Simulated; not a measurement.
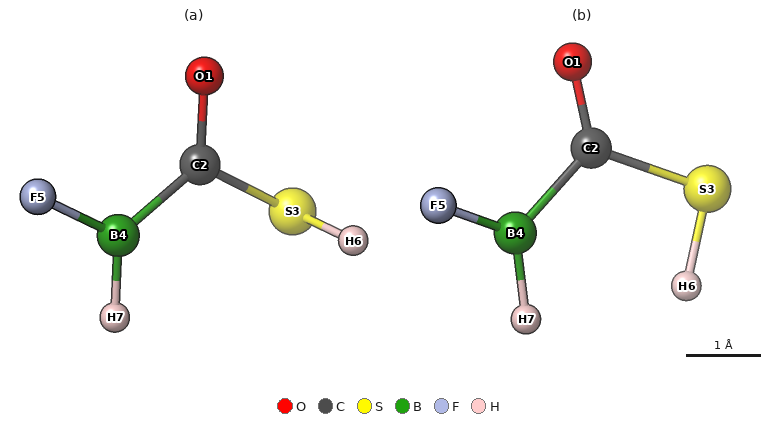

The structure of CH$_{2}$BFOS before (left) and after (right) a relaxation, at one scale.

Style: ball-and-stick. Shown at a tilt.

The run was meant to prepare an end point of a later path (torsion) calculation, from a guessed geometry; whether the relaxed structure still is that end point isn't judged here.

These are results of an electronic-structure code, RKS PBE0-D4/def2-SVP, not measurements. Settings: no spin polarisation; force threshold 0.015 eV/Å; at most 40 steps.

**What changed between the two?**

After 15 accepted moves (16 points after the start) the energy has fallen by 1.195 eV. The largest force component goes from 5.7 to 0.0063 eV/Å. The line search rejected the trial step at point 11 of the run, counted from 0. The atom that moves furthest after the best rigid fit is H6 (1.06 Å). Largest moves by element: H 1.06 Å, S 0.71 Å, O 0.39 Å, C 0.25 Å, F 0.24 Å, B 0.13 Å. Near-neighbour distances that change, for instance: B4–F5 1.463 → 1.306 Å, O1–C2 1.272 → 1.203 Å, C2–B4 1.566 → 1.611 Å, B4–H7 1.181 → 1.209 Å. Bond angles that change, for instance: C2–B4–H7 119.6° → 123.8°, S3–C2–B4 119.6° → 116.3°, C2–B4–F5 120.2° → 117.0°. Among other motions, groups turn about C2–S3 by about 90°.

The PBE0-D4/def2-SVP relaxation behind this (7 atoms in its input) took 1.7 min (wall time) on one thread (processor not recorded). Launch command: `dft run input.yaml --threads 1 --pin off --max-ram 2048MiB --backend cpu --events-out ev --progress --plain --runs-dir out`. The program was a development build.
